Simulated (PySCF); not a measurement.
C6H9P3S (SMILES PCC/P=P/c1cccs1)

Input file:

```
{"job": {"kind": "nmr", "xc": "PBE0", "basis": "pcSseg-1"}, "charge": 0, "multiplicity": 1}
P      4.593449    -0.740859     0.259092
C      2.835397    -0.143303     0.385342
C      2.229752     0.278127    -0.947174
P      0.486265     0.913741    -0.693781
P     -0.460864    -0.890401    -0.710447
C     -2.143997    -0.389621    -0.356201
C     -2.674677     0.801171     0.070411
C     -4.066701     0.753080     0.250288
C     -4.591984    -0.470491    -0.032264
S     -3.394802    -1.592431    -0.522868
H      4.369005    -1.562012    -0.845787
H      5.032888     0.305130    -0.552786
H      2.248772    -0.954967     0.829603
H      2.821209     0.689912     1.095326
H      2.818700     1.088471    -1.386508
H      2.230865    -0.560557    -1.647455
H     -2.072063     1.675296     0.247010
H     -4.654869     1.592015     0.577604
H     -5.616148    -0.783050     0.018625
```

Command:

```sh
OMP_NUM_THREADS=1 python probes_run.py task.json out
```

Geometry: GFN2-xTB.

Method: PBE0/pcSseg-1, SCF density, gas phase, non-relativistic in PySCF 2.14.0.

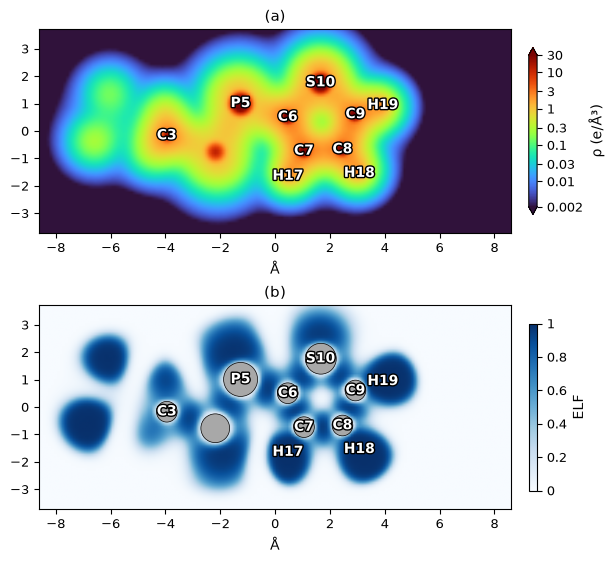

Figure 1. (a) total electron density; (b) ELF on the plane of atoms C7, C8 and H18. Grey discs cover the atomic cores in the ELF map.

What does the map show?

- Atoms in the plane: C, P, S and H.
- C–C (1.36 Å): the density is about 2.2 e/Å³ at the midpoint; the ELF peaks at about 0.95 between the atoms (localised, covalent bonding).
- C–S (1.71 Å): ρ at the midpoint is about 1.5 e/Å³; the ELF peaks at about 0.90 between the atoms: localised, covalent bonding.
- C–P (1.79 Å): the density is about 1.2 e/Å³ at the midpoint; the ELF peaks at about 0.95 between the atoms, as expected for localised, covalent bonding.
- C–H (1.07 Å): the density is about 2.1 e/Å³ at the midpoint; the ELF climbs to about 1 towards the hydrogen, as it does in any bond to H (an ordinary covalent bond to hydrogen).
- C–C (1.40 Å): ρ is about 2 e/Å³ halfway; the ELF peaks at about 0.95 between the atoms (localised, covalent bonding).
- The ELF also peaks beside P4, P5 and S10, away from the bonds: lone-pair regions.

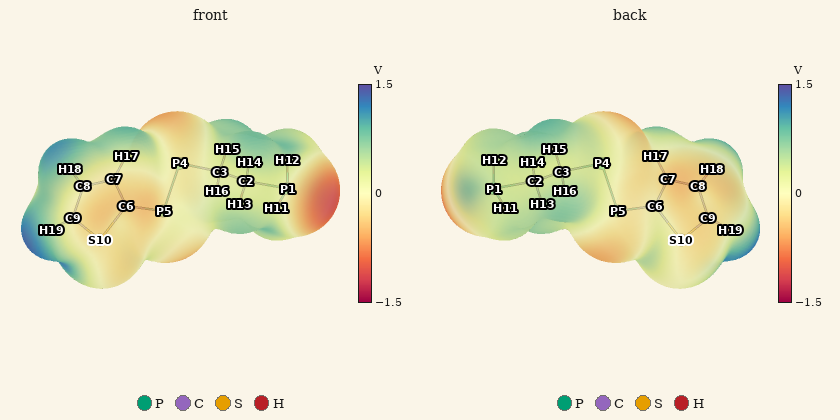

Figure 2. The electrostatic potential painted on the density surface at 0.002 e/bohr³, seen from the front and from behind; red is negative and blue positive.

Where is the surface potential most negative and most positive?

The most negative region (about −1.1 V, or −25 kcal/mol for a unit charge) lies over P1, the most positive (about +1.3 V, or +30 kcal/mol for a unit charge) over H19.

Cost: the PBE0/pcSseg-1 NMR shielding run behind this (19 atoms in its input) took 70 s on one thread of Arm Neoverse V2, with a peak memory of 1.1 GiB. The host was shared with other jobs, which can slow a run.
